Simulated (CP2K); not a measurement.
**PM3 run of C2H8NPSi (SMILES C/C=N/[SiH2]P)**

What is the energy difference between two shapes of C2H8NPSi at PM3? 

The results are computed with CP2K 2026.2.

4 further runs of the same task are left out: 4 set aside as unsound or not needed.

## (1) The structure to begin with

C2H8NPSi: 13 atoms, total charge 0, spin state singlet. As SMILES, `C/C=N/[SiH2]P`. The coordinates come from a GFN2-xTB relaxation. This is one conformer, not always the lowest.

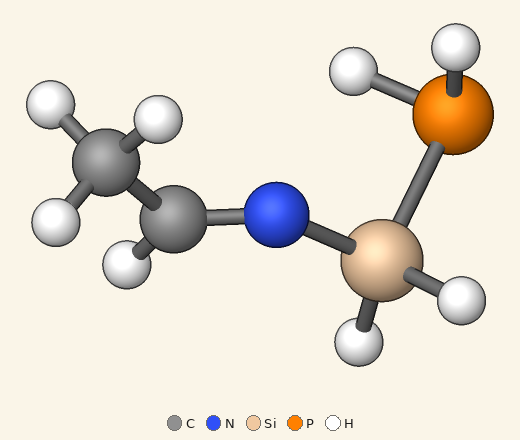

Viewed from a chosen angle; carbon grey, nitrogen blue, silicon light orange, phosphorus orange, hydrogen white.

## (2) A single-point energy at PM3

The input, qs.inp:

```
&GLOBAL
  PROJECT_NAME qs
  RUN_TYPE ENERGY
  PRINT_LEVEL MEDIUM
&END
&FORCE_EVAL
  METHOD Quickstep
  &DFT
    # Quickstep
    &QS
      METHOD PM3
      EPS_DEFAULT 1.0E-10
      &SE
        &COULOMB
          CUTOFF [angstrom] 50
          RC_RANGE [angstrom] 0
        &END
        &EXCHANGE
          CUTOFF [angstrom] 50
          RC_RANGE [angstrom] 0
        &END
      &END
    &END
    &POISSON
      PERIODIC NONE
      POISSON_SOLVER ANALYTIC
    &END
    &SCF
      SCF_GUESS ATOMIC
      EPS_SCF 1.0E-06
      MAX_SCF 150
      &DIAGONALIZATION
        ALGORITHM STANDARD
      &END
      &MIXING
        METHOD DIRECT_P_MIXING
        ALPHA 0.4
      &END
    &END
    # extra output
    &PRINT
      &MOMENTS
        PERIODIC F
        REFERENCE COM
        MAX_MOMENT 1
      &END
      &MO ON
        ENERGIES T
        OCCUPATION_NUMBERS T
        NDIGITS 6
        &EACH
          QS_SCF 0
        &END
        ADD_LAST NUMERIC
      &END
      &HIRSHFELD OFF
      &END
    &END
  &END
  &SUBSYS
    &CELL
      ABC 15.5 15.1 13.6
      PERIODIC NONE
    &END
    &COORD
      C      6.023655     9.103320     7.746720
      C      6.429375     8.044390     6.783320
      N      7.393485     7.276640     7.013060
      Si     8.217635     6.022380     6.191620
      P     10.219315     6.825810     5.553850
      H      4.991965     8.939200     8.055620
      H      6.672895     9.094200     8.617370
      H      6.070095    10.078100     7.262210
      H      5.820205     7.989390     5.871750
      H      7.612275     5.445800     4.982630
      H      8.418455     5.021900     7.235120
      H      9.733415     8.010050     5.027140
      H     10.508035     7.423590     6.764390
    &END
  &END
&END
```

Started as:

```sh
$ OMP_NUM_THREADS=1 cp2k.psmp -i qs.inp -o qs.out
```

What it wrote:

```text
CP2K| version string:                                       CP2K version 2026.2
[...]
 GLOBAL| Method name                                                        CP2K
[...]
 GLOBAL| Run type                                                         ENERGY
[...]
                             - Atoms:                                         13
[...]
                             - Spherical basis functions:                     28
[...]
 Number of electrons:                                                         30
[...]
     1 P_Mix/Diag. 0.40E+00    0.0     0.83982483       -18.9793022336 -1.90E+01
[...]
    17 DIIS/Diag.  0.29E-06    0.0     0.00000056       -26.3150574958 -1.88E-11
  *** SCF run converged in    17 steps ***
  Core-core repulsion energy [eV]:                           1919.89553480197310
  Core Hamiltonian energy [eV]:                             -1052.11869489904825
  Two-electron integral energy [eV]:                        -3167.69194125836657
  Electronic energy [eV]:                                   -2635.96466552823176
  Total energy [eV]:                                         -716.06913072625844
  Atomic reference energy [eV]:                               716.18080228791246
  Heat of formation [kcal/mol]:                                 2.57520759301687
[...]
 SE_DIPOLE| Moment [Debye]          1.83932683      -1.00956759       0.19893718
 SE_DIPOLE| Derivative [a.u.]       0.00000000       0.00000000       0.00000000
 ENERGY| Total FORCE_EVAL ( QS ) energy [hartree]            -26.315057495825563
[...]
```

Wall time 0.26 s (1 thread of Arm Neoverse V1, shared host).

## (3) The distorted shape

The input, run.inp:

```
&GLOBAL
  PROJECT run
  RUN_TYPE ENERGY
  PRINT_LEVEL MEDIUM
&END GLOBAL

&FORCE_EVAL
  METHOD QS
  &DFT
    ! Quickstep
    &QS
      METHOD PM3
      EPS_DEFAULT 1.0E-10
      &SE
        &COULOMB
          CUTOFF [angstrom] 50
          RC_RANGE [angstrom] 0
        &END COULOMB
        &EXCHANGE
          CUTOFF [angstrom] 50
          RC_RANGE [angstrom] 0
        &END EXCHANGE
      &END SE
    &END QS
    &POISSON
      PERIODIC NONE
      POISSON_SOLVER ANALYTIC
    &END POISSON
    &SCF
      SCF_GUESS ATOMIC
      EPS_SCF 1.0E-06
      MAX_SCF 150
      &DIAGONALIZATION
        ALGORITHM STANDARD
      &END DIAGONALIZATION
      &MIXING
        METHOD DIRECT_P_MIXING
        ALPHA 0.4
      &END MIXING
    &END SCF
    ! extra output
    &PRINT
      &MOMENTS
        PERIODIC F
        REFERENCE COM
        MAX_MOMENT 1
      &END MOMENTS
      &MO ON
        ENERGIES T
        OCCUPATION_NUMBERS T
        NDIGITS 6
        &EACH
          QS_SCF 0
        &END EACH
        ADD_LAST NUMERIC
      &END MO
      &HIRSHFELD OFF
      &END HIRSHFELD
    &END PRINT
  &END DFT
  &SUBSYS
    &CELL
      ABC 15.4 15.1 13.6
      PERIODIC NONE
    &END CELL
    &COORD
      C      5.989862     9.092680     7.699515
      C      6.397328     8.020312     6.754029
      N      7.331859     7.259888     7.042066
      Si     8.121404     6.010378     6.180805
      P     10.159865     6.803810     5.587847
      H      4.976866     8.924064     8.064188
      H      6.621401     9.096196     8.592524
      H      6.043925    10.099714     7.284579
      H      5.789992     8.008181     5.869923
      H      7.577690     5.413868     5.007476
      H      8.380355     5.000286     7.236271
      H      9.684792     7.982928     5.044818
      H     10.423134     7.408326     6.778739
    &END COORD
  &END SUBSYS
&END FORCE_EVAL
```

Started as:

```sh
$ OMP_NUM_THREADS=1 cp2k.psmp -i run.inp > run.out 2>&1
```

What it wrote:

```text
CP2K| version string:                                       CP2K version 2026.2
[...]
 GLOBAL| Method name                                                        CP2K
[...]
 GLOBAL| Run type                                                         ENERGY
[...]
                             - Atoms:                                         13
[...]
                             - Spherical basis functions:                     28
[...]
 Number of electrons:                                                         30
[...]
     1 P_Mix/Diag. 0.40E+00    0.0     0.84112655       -18.9474327451 -1.89E+01
[...]
    17 DIIS/Diag.  0.25E-06    0.0     0.00000047       -26.3110229685 -1.08E-11
  *** SCF run converged in    17 steps ***
  Core-core repulsion energy [eV]:                           1927.33892796338000
  Core Hamiltonian energy [eV]:                             -1052.17579553440191
  Two-electron integral energy [eV]:                        -3182.24495616542163
  Electronic energy [eV]:                                   -2643.29827361711295
  Total energy [eV]:                                         -715.95934565373273
  Atomic reference energy [eV]:                               716.18080228791246
  Heat of formation [kcal/mol]:                                 5.10691170981176
[...]
 SE_DIPOLE| Moment [Debye]          1.99592836      -1.03691910       0.30677253
 SE_DIPOLE| Derivative [a.u.]       0.00000000       0.00000000       0.00000000
 ENERGY| Total FORCE_EVAL ( QS ) energy [hartree]            -26.311022968470965
[...]
```

Wall time 0.26 s (1 thread of Arm Neoverse V1, shared host).

## (4) Summary of results

Level: PM3.

| quantity | value |
| --- | --- |
| first shape: total energy | -26.31506 Eh |
| first shape: dipole moment | 2.11 D |
| first shape: HOMO energy | -8.59 eV |
| first shape: heat of formation | 2.6 kcal/mol |
| distorted shape: total energy | -26.31102 Eh |
| distorted shape: dipole moment | 2.27 D |
| distorted shape: HOMO energy | -8.56 eV |
| distorted shape: heat of formation | 5.1 kcal/mol |
| energy change with the atoms displaced | 0.110 eV |

With the atoms displaced the energy rises by 0.11 eV (10.6 kJ/mol). The first shape isn't relaxed at this level, so the change isn't measured from a minimum.
